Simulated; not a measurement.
## Single-point calculation, with input and output: PtAs3

- system: PtAs3 (Pm-3m, 8 atoms in the cell)
- method: DFT PBE, scalar-relativistic, plane waves, PAW, no spin polarisation

The structure was made by swapping elements on the sites of another compound; it need not be a known phase. It belongs to a series of runs on one base structure; here: Cu3Au (L1_2) type (Pm-3m, No. 221); cell x2.

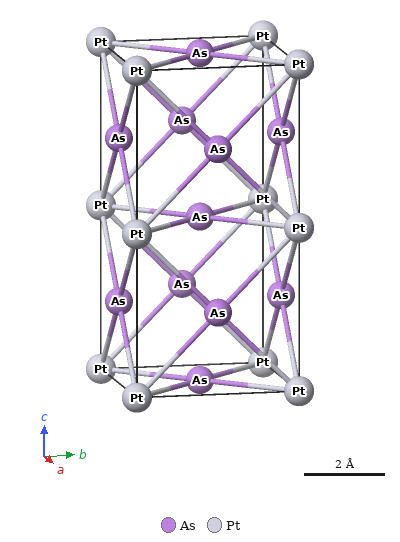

**Figure 1.** The structure (ball-and-stick view of the cell of the calculation, seen slightly off an axis).

Summary

```tsv
quantity	value
outcome	converged
space group (tolerance 0.01 Å)	Pm-3m (221)
electrons treated	126
free energy	−54180.1822 eV
Fermi energy	14.985 eV
gap on the k-point mesh	none (metallic)
pressure	0.05 GPa
largest force (length of the vector)	under 0.001 eV/Å
hardware	1 thread of Arm Neoverse V2, 112 GiB of memory available, shared host
wall time	17 s
peak memory	0.53 GiB
```

Spin–orbit coupling is left out, which matters for Pt.

Input file
```yaml
crystal:
  lattice:
    - [4.162973261, 0.0, 0.0]
    - [0.0, 4.162973261, 0.0]
    - [0.0, 0.0, 8.325946522]
  atoms:
    - { symbol: As, position: [0.0, 0.5, 0.25] }
    - { symbol: As, position: [0.0, 0.5, 0.75] }
    - { symbol: As, position: [0.5, 0.0, 0.25] }
    - { symbol: As, position: [0.5, 0.0, 0.75] }
    - { symbol: As, position: [0.5, 0.5, 0.0] }
    - { symbol: As, position: [0.5, 0.5, 0.5] }
    - { symbol: Pt, position: [0.0, 0.0, 0.0] }
    - { symbol: Pt, position: [0.0, 1.0, 0.5] }
basis:
  ecutwfc: 420
kpoints:
  mp_grid: { grid: [6, 6, 4] }
hamiltonian:
  xc: pbe
scf:
  occupations: { method: gaussian, width: 0.1 }
output:
  forces: true
  stress: true
  eigenvalues: true
```

Run as:
```bash
dft run input.yaml --threads 1 --pin off --max-ram 2560MiB --backend cpu --events-out ev --progress --plain --runs-dir out
```

Log
```
Engine: dft, aarch64-unknown-linux-gnu
Pseudopotentials: kind: paw
Pseudopotential: As, paw, valence charge 15, recommended cutoff 420 eV (normal), As.paw
Pseudopotential: Pt, paw, valence charge 18, recommended cutoff 420 eV (normal), Pt.paw
Functional definition: PBE
  parameter kappa = 0.804
  parameter beta = 0.06672455060314922
  exchange = pbe_x(kappa = kappa, mu = beta*pi^2/3)
  correlation = pbe_c(beta = beta)
Crystal: 8 atoms, lattice volume = 144.292 Å³
Basis set: ecut = 420 eV, 2787 PW (Γ), exchange–correlation on 60×60×120 points (8 copies of the dense FFT grid, shifted against one another)
Bands: 76, of which v1, the nominal top of the filled ones, is band 63 counted from 1 (62 counted from 0)
Symmetry: 32 space group operations
Space group: Pm-3m (ITA 221), of the structure as read, at distance tolerance 5.2e-5 Å
k-points: 30 of 144
Non-local potential: As, projectors of the file, l = 0: 2, l = 1: 2, l = 2: 3, l = 3: 1
Non-local potential: Pt, projectors of the file, l = 0: 3, l = 1: 2, l = 2: 2, l = 3: 1
PAW form: soft (Blöchl's): semilocal exchange-correlation on the pseudo side does not see the compensation charge
PAW one-centre angular grid: As, 590 points (default); XC on 64 Gauss nodes
PAW one-centre angular grid: Pt, 590 points (default); XC on 64 Gauss nodes
Initial density: superposition of atomic densities (neutral atoms: chi_scale 0, normalization atom), corrected by the library's trained network
Initial wavefunctions: pseudopotential atomic-orbital guess
Functional: x = pbe(κ = 0.804, μ = 0.2195149727645171), c = pbe(β = 0.06672455060314922)
SCF iter   1: F=—  HF=-54180.181502 eV  |F-HF|=—  |Δ(HF+E_count)|=         —  Δρ=3.57e-3  dr2=1.72e-2  ethr=1.77e-3  ⟨swp⟩=5.7  Hψ=7595  notcnv=0  defer=7
preconditioner: auto → Kerker (q_TF=auto, 2.667 Å⁻¹)  [metal: Δε(μ)=0.071 eV  Ē_g=8.174 eV  σ=0.100 eV  W_gap=0.37  n_scr=46 (ndim 8)  ℏωp=21.9 eV  f_vac=0.000  D(μ)=5.27/eV (n_scr^D=38)]
SCF iter   2: F=—  HF=-54180.182197 eV  |F-HF|=—  |Δ(HF+E_count)|=   6.96e-4  Δρ=1.86e-3  dr2=4.65e-3  ethr=1.36e-5  ⟨swp⟩=2.0  Hψ=2916  notcnv=0  defer=8
SCF iter   3: F=—  HF=-54180.182139 eV  |F-HF|=—  |Δ(HF+E_count)|=   5.81e-5  Δρ=3.07e-4  dr2=1.56e-4  ethr=3.69e-6  ⟨swp⟩=2.0  Hψ=2550  notcnv=0  defer=8
SCF iter   4: F=—  HF=-54180.182120 eV  |F-HF|=—  |Δ(HF+E_count)|=   1.90e-5  Δρ=8.60e-5  dr2=1.66e-5  ethr=1.24e-7  ⟨swp⟩=2.0  Hψ=3741  notcnv=0  defer=8
SCF iter   5: F=—  HF=-54180.182164 eV  |F-HF|=—  |Δ(HF+E_count)|=   4.38e-5  Δρ=5.64e-5  dr2=3.50e-6  ethr=1.32e-8  ⟨swp⟩=2.0  Hψ=3738  notcnv=0  defer=8
SCF iter   6: F=—  HF=-54180.182165 eV  |F-HF|=—  |Δ(HF+E_count)|=   8.38e-7  Δρ=9.98e-6  dr2=1.25e-7  ethr=2.78e-9  ⟨swp⟩=2.0  Hψ=2846  notcnv=0  defer=8
SCF iter   7: F=-54180.182165 eV  HF=-54180.182165 eV  |F-HF|=1.08e-9  |Δ(HF+E_count)|=   2.95e-8  Δρ=2.72e-6  dr2=1.14e-8  ethr=7.94e-11  ⟨swp⟩=7.4  Hψ=8058  notcnv=0
SCF 1 converged in 7 iterations: F = -54180.182165 eV  dr2 = 1.14e-8
  greatest PAW one-centre occupation: 1.000 electrons in one spin orbital (limit 2), on the Pt atom at site 7 (counted from 0), in its partial waves of l = 0
SCF converged after 7 iterations
Free energy (F): -54180.182165 eV
Harris-Foulkes:  -54180.182165 eV  (|F-HF|=1.08e-9)
Internal energy: -54180.155093 eV  (E = F + TS)
E sigma→0 (E₀):  -54180.168629 eV
Entropy (-TS):   -0.027072 eV (-3.384 meV/atom)
Fermi energy:    14.984889 eV
--- Per-component energies (eV) ---
  E_band       = -1583.968669
  E_kinetic    = 1888.168928
  E_local      = -11895.112918  (includes V_loc(G=0)·N_el)
  E_nonlocal   = -3623.903256
  E_hartree    = 6151.349412
  E_xc         = -999.386138
  E_vxc        = -1081.202183  (∫ρ·V_xc dr)
  E_paw        = -29912.582789  (= ΣΔE_a)
  E_vpaw       = 825.380153  (= ΣTr[D̂ρ^β])
  E_aug_tail   = 0.000455  (compensation charges beyond the density's cutoff)
  E_ewald      = -15788.688788
  E_smearing   = -0.027072  (= −TS)
  E_closure    = -0.000000  (closes the sum)
  Σ components = -54180.182165   (vs F -54180.182165, Δ=0.00e0)
--- Forces (eV/Å), atoms counted from 1 ---
  atom   1  As     0.00000000     0.00000000     0.00000000
  atom   2  As     0.00000000     0.00000000     0.00000000
  atom   3  As     0.00000000     0.00000000     0.00000000
  atom   4  As     0.00000000     0.00000000     0.00000000
  atom   5  As    -0.00000000     0.00000000     0.00000000
  atom   6  As     0.00000000    -0.00000000     0.00000000
  atom   7  Pt    -0.00000000    -0.00000000     0.00000000
  atom   8  Pt     0.00000000     0.00000000     0.00000000
  max |Σ_I F_I| component: 6.73e-30 eV/Å
--- Stress (GPa, compression-positive) ---
        0.105216      -0.000000       0.000000
       -0.000000       0.105216       0.000000
        0.000000       0.000000      -0.050453
  P = ⅓ Tr σ = 0.0533 GPa (0.533 kbar)
--- Band table (eV; the first three rows and the last of 30) ---
  k-point 0: bands = ["-83.2361", "-83.2361", "-37.4859", "-37.4844", "-37.4837", "-37.4837", "-37.4837", "-37.4837", "-21.5010", "-21.5002", "-21.4996", "-21.4978", "-21.4960", "-21.4960", "-21.4904", "-21.4875", "-21.4875", "-21.4799", "-21.4799", "-21.4779", "-21.4779", "-21.4710", "-21.4690", "-21.4677", "-21.4677", "-21.4654", "-21.4636", "-21.4571", "-21.4476", "-21.4474", "-21.4445", "-21.4445", "-21.4363", "-21.4363", "-21.4337", "-21.4280", "-21.4234", "-21.4234", "0.0357", "1.5403", "2.6488", "5.8136", "5.8214", "6.4028", "9.7488", "9.7488", "9.8351", "9.8351", "9.8358", "10.2751", "11.6571", "11.9556", "11.9556", "11.9571", "12.0238", "12.4449", "12.4467", "12.8052", "12.8354", "12.8354", "13.8256", "13.9819", "14.0134", "14.0134", "15.4571", "15.4630", "15.4630", "16.6481", "18.1242", "18.1242", "18.1308", "18.3539", "18.3539", "20.1265", "20.2472", "22.5304"]
  k-point 1: bands = ["-83.2361", "-83.2361", "-37.4857", "-37.4846", "-37.4837", "-37.4837", "-37.4837", "-37.4837", "-21.5008", "-21.5003", "-21.4994", "-21.4980", "-21.4945", "-21.4945", "-21.4892", "-21.4883", "-21.4883", "-21.4811", "-21.4793", "-21.4793", "-21.4770", "-21.4722", "-21.4715", "-21.4715", "-21.4659", "-21.4651", "-21.4638", "-21.4582", "-21.4476", "-21.4474", "-21.4397", "-21.4397", "-21.4363", "-21.4363", "-21.4327", "-21.4287", "-21.4256", "-21.4256", "0.1598", "1.0881", "3.2853", "5.3623", "5.8841", "6.2956", "9.7696", "9.7696", "9.8319", "9.8319", "10.0565", "10.5502", "11.2446", "11.9667", "11.9869", "11.9869", "12.0138", "12.0375", "12.5204", "12.5204", "12.5283", "12.7570", "14.3706", "14.5094", "14.5094", "14.6196", "15.5193", "15.5193", "15.7441", "16.5423", "17.4215", "17.7707", "17.7707", "18.0330", "18.0330", "18.0421", "21.8842", "22.5901"]
  k-point 2: bands = ["-83.2361", "-83.2361", "-37.4851", "-37.4851", "-37.4837", "-37.4837", "-37.4837", "-37.4837", "-21.5006", "-21.5006", "-21.4987", "-21.4987", "-21.4910", "-21.4910", "-21.4910", "-21.4910", "-21.4858", "-21.4858", "-21.4767", "-21.4767", "-21.4767", "-21.4767", "-21.4747", "-21.4747", "-21.4645", "-21.4645", "-21.4614", "-21.4614", "-21.4475", "-21.4475", "-21.4363", "-21.4363", "-21.4317", "-21.4317", "-21.4317", "-21.4317", "-21.4306", "-21.4306", "0.5243", "0.5243", "4.3557", "4.3557", "6.0724", "6.0724", "9.8097", "9.8097", "9.8097", "9.8097", "10.5798", "10.5798", "11.2394", "11.2394", "11.9901", "11.9901", "12.1526", "12.1526", "12.1526", "12.1526", "12.6548", "12.6548", "15.2648", "15.2648", "15.2648", "15.2648", "15.5723", "15.5723", "16.2211", "16.2211", "16.3481", "16.3481", "17.5768", "17.5768", "17.5768", "17.5768", "22.7337", "22.7337"]
  k-point 29: bands = ["-83.2361", "-83.2361", "-37.4850", "-37.4850", "-37.4850", "-37.4850", "-37.4849", "-37.4849", "-21.4976", "-21.4976", "-21.4976", "-21.4976", "-21.4944", "-21.4944", "-21.4801", "-21.4801", "-21.4793", "-21.4793", "-21.4782", "-21.4782", "-21.4708", "-21.4708", "-21.4708", "-21.4708", "-21.4641", "-21.4641", "-21.4520", "-21.4520", "-21.4520", "-21.4520", "-21.4502", "-21.4502", "-21.4389", "-21.4389", "-21.4389", "-21.4389", "-21.4321", "-21.4321", "3.3700", "3.3700", "3.6439", "3.6439", "3.6439", "3.6439", "8.1835", "8.1835", "9.1901", "9.1901", "9.8059", "9.8059", "9.8059", "9.8059", "12.3820", "12.3820", "12.4160", "12.4160", "12.9398", "12.9398", "13.1440", "13.1440", "13.1440", "13.1440", "14.6999", "14.6999", "16.5931", "16.5931", "17.7894", "17.7894", "17.7894", "17.7894", "19.0526", "19.0526", "19.5166", "19.5166", "24.1522", "24.1522"]
```

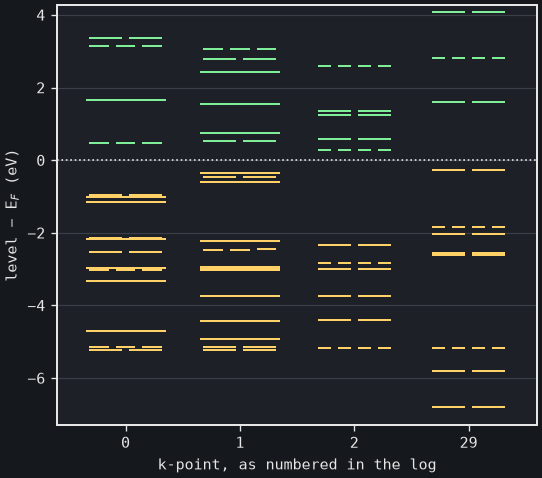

**Figure 2.** Kohn–Sham levels near the Fermi level (dotted) at the few k-points that the log prints; levels within 0.02 eV of each other stand side by side. The system is metallic on the full mesh.
